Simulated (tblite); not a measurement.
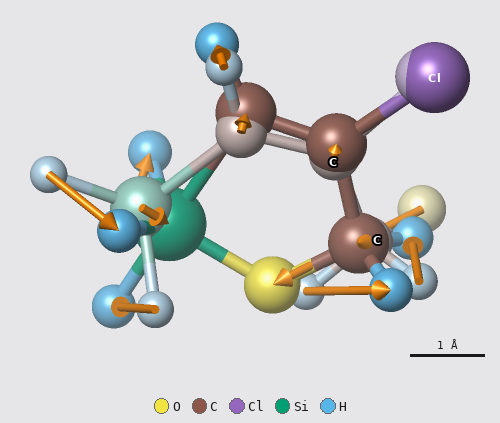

This is a relaxation of C₃H₆ClOSi (multiplicity 2). The starting structure is drawn faded, the final one solid; orange arrows show the displacements, at their true length. The two geometries are superimposed by the best rigid fit.

The picture is a ball-and-stick view, seen at a tilt.

These are results of GFN2-xTB geometry optimisation, gas phase (tblite), not measurements. 

Question: Atoms of which element are displaced furthest, and by how much?

Answer: Oxygen: up to 2.47 Å, against 1.79 Å for hydrogen.

Question: What happened in the run?

Answer: The energy falls by 204.2 kJ/mol in 184 geometry steps. The largest move after the best rigid fit is that of the O atom, 2.47 Å. Largest moves by element: O 2.47 Å, H 1.79 Å, Si 0.53 Å, C 0.33 Å, Cl 0.13 Å. Some distances before and after: O–Si 4.067 → 1.644 Å, C–Si 3.122 → 2.623 Å, C–Si 1.833 → 2.038 Å, C–Cl 1.783 → 1.736 Å. New bonds form, among them: O–Si (4.07 → 1.64 Å). Bond angles that change, for instance: C–Si–H 109.7° → 179.3°, C–Si–H 112.6° → 84.8°, C–Si–H 109.8° → 84.8°. Among other motions, torsion angles change about C–C by about 115°. Cost: 2.2 s on 1 thread of Arm Neoverse N1, on a shared host.
